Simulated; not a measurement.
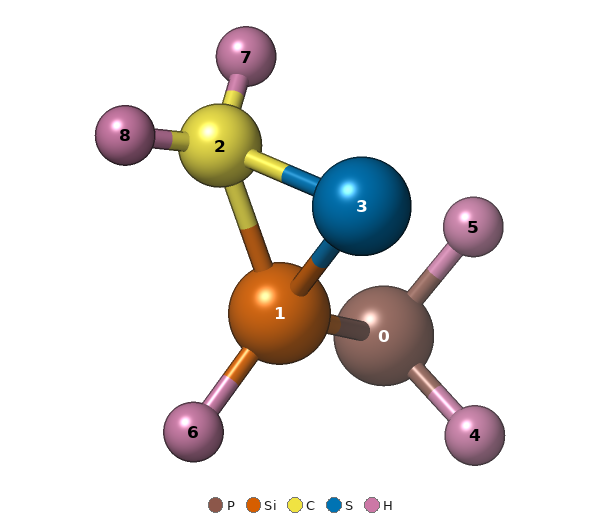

The structure as it stands in the input. Atoms are numbered from 0, in the order of the input.

Input:

```yaml
crystal:
  periodic: [false, false, false]
  atoms:
    - {symbol: P, position_ang: [-1.696334, 1.103291, 0.538196]}
    - {symbol: Si, position_ang: [-0.209219, -0.553835, 0.313838]}
    - {symbol: C, position_ang: [1.553523, -0.151496, -0.030862]}
    - {symbol: S, position_ang: [0.753686, -0.996510, -1.487423]}
    - {symbol: H, position_ang: [-2.731791, 0.368264, -0.099843]}
    - {symbol: H, position_ang: [-1.273370, 1.729693, -0.663462]}
    - {symbol: H, position_ang: [-0.498536, -1.680452, 1.231412]}
    - {symbol: H, position_ang: [1.843918, 0.873738, -0.241107]}
    - {symbol: H, position_ang: [2.346422, -0.738994, 0.421951]}
basis:
  gaussian: {orbitals: def2-SVP}
hamiltonian: {xc: {name: r2SCAN}, dispersion: rvv10}
md: {timestep: 0.5 fs, n_steps: 20, ensemble: nvt_langevin, temperature: 1000, initial_velocities: maxwell_boltzmann, friction: 0.01, seed: 557}
```

Command:

```sh
dft run in.yaml --threads 2 --pin off --events-out ev --progress --plain --max-ram 4352MiB
```

What the program printed (its end):

```
mean field -29105.24927542 eV, -1069.5981826250 hartree, gradient 1.7e-5 eV, S^2 0.000000; 1 other end points of the search recorded, 0 dependent functions left out
the calculation of the forces begins
reference -29105.24928442 eV, -1069.5981829561 hartree; 28, 28 occupied and 65, 65 virtual orbitals, 1056 factors
md step    20: t =    10.00 fs  T =   677.7 K  F+E_penalty+E_count = -29105.24927542 eV  E_kin = 0.788445 eV  (30 SCF iters)
Total energy: -29105.24928442 eV, -1069.5981829561 hartree
Atom 0 at    -1.660914     1.021521     0.555831 Å, force    -0.156333     1.020796     0.371973 eV/Å
Atom 1 at    -0.233467    -0.578315     0.276575 Å, force     2.317138    -1.105216     1.195255 eV/Å
Atom 2 at     1.583412    -0.034836    -0.068607 Å, force    -1.294336    -1.162775     0.503495 eV/Å
Atom 3 at     0.734496    -0.963062    -1.498459 Å, force     0.872778     0.437096    -0.833408 eV/Å
Atom 4 at    -2.633029     0.100174     0.167106 Å, force    -0.864625    -0.256148    -0.364588 eV/Å
Atom 5 at    -1.351007     1.452560    -0.777033 Å, force    -0.181355    -0.018496     0.062863 eV/Å
Atom 6 at    -0.199796    -1.781218     1.184898 Å, force    -0.522346     0.369035    -0.035050 eV/Å
Atom 7 at     1.641008     1.043376    -0.124883 Å, force     0.363555     0.587197    -0.635801 eV/Å
Atom 8 at     2.477229    -0.534367     0.366616 Å, force    -0.534475     0.128511    -0.264740 eV/Å
Dipole moment:    -0.218362     0.130388     0.174305 e Å
```

The run converged.

Cost: the run behind this (9 atoms in its input) needed 2.4 min of wall time on 2 threads of Arm Neoverse V1. The host was shared with other jobs. The program was a development build.
